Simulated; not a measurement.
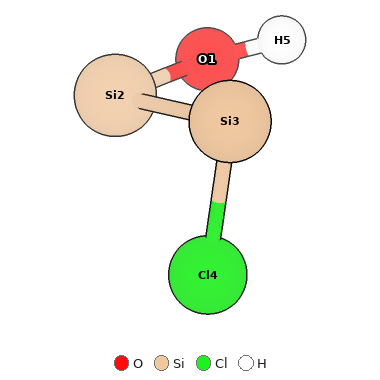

The system is ClHOSi₂, SMILES O[Si]#[Si]Cl; the picture shows the reference structure. The first coordinate is: dihedral H5–O1–Si2–Si3; the second: dihedral O1–Si2–Si3–Cl4. Nothing is relaxed (all other coordinates rigid). The grid has 8 × 8 points; 34 points were computed and 30 follow by symmetry. Energies: kJ/mol, counted from the lowest grid point. Energies and slopes of some neighbouring points disagree (a jump in structure or state, or too coarse a mesh). The restricted reference is unstable at some or all points, so the energies there are unreliable. Computed with RHF-MP2, frozen core/def2-TZVP.

Its coordinates:

| atom | x (Å) | y (Å) | z (Å) |
| --- | --- | --- | --- |
| O | -0.5663 | 1.4092 | -0.1104 |
| Si | -0.4348 | 0.2355 | 1.0715 |
| Si | 1.3951 | -1.1832 | 0.2266 |
| Cl | -0.4955 | -1.9731 | -0.3903 |
| H | 0.1015 | 1.5117 | -0.7973 |

Range: dihedral H5–O1–Si2–Si3 from −180 to 135°; dihedral O1–Si2–Si3–Cl4 from −180 to 135°.

> What will the energy surface look like?

The lowest grid point is at dihedral H5–O1–Si2–Si3 = −180°, dihedral O1–Si2–Si3–Cl4 = −90°. The same energy is found at dihedral H5–O1–Si2–Si3 = −180°, dihedral O1–Si2–Si3–Cl4 = 90°. Some other grid points that lie below all their computed neighbours, which need not make them true minima: dihedral H5–O1–Si2–Si3 = 0°, dihedral O1–Si2–Si3–Cl4 = −90° (0.7 kJ/mol higher); dihedral H5–O1–Si2–Si3 = 0°, dihedral O1–Si2–Si3–Cl4 = 90° (0.7 kJ/mol higher). The highest grid point, dihedral H5–O1–Si2–Si3 = 0°, dihedral O1–Si2–Si3–Cl4 = 0°, lies 352 kJ/mol above the lowest. At the highest point the unbonded atoms Cl4···H5 come to 1.44 Å, against 4.10 Å at the lowest; the sum of their van der Waals radii is about 3.0 Å.

| dihedral O1–Si2–Si3–Cl4 ↓, dihedral H5–O1–Si2–Si3 → | −180 | −135 | −90 | −45 | 0 | 45 | 90 | 135 |
| --- | --- | --- | --- | --- | --- | --- | --- | --- |
| 135 | 21 | 28 | 51 | 42 | 25 | 35 | 60 | 48 |
| 90 | 0 | 3 | 19 | 13 | 1 | 6 | 24 | 20 |
| 45 | 70 | 84 | 103 | 97 | 78 | 83 | 92 | 80 |
| 0 | 227 | 255 | 288 | 301 | 352 | 301 | 288 | 255 |
| −45 | 70 | 80 | 92 | 83 | 78 | 97 | 103 | 84 |
| −90 | 0 | 20 | 24 | 6 | 1 | 13 | 19 | 3 |
| −135 | 21 | 48 | 60 | 35 | 25 | 42 | 51 | 28 |
| −180 | 44 | 64 | 88 | 67 | 51 | 67 | 88 | 64 |

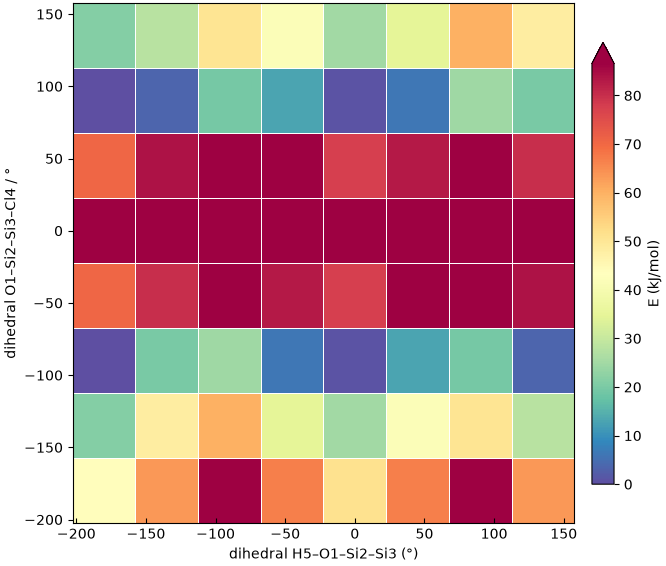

In the figure: one coloured cell a grid point, one colour for all values above the top of the scale.

Time for the 34 points that were run: 6.5 min on 1 thread of Arm Neoverse V2, on a shared host.
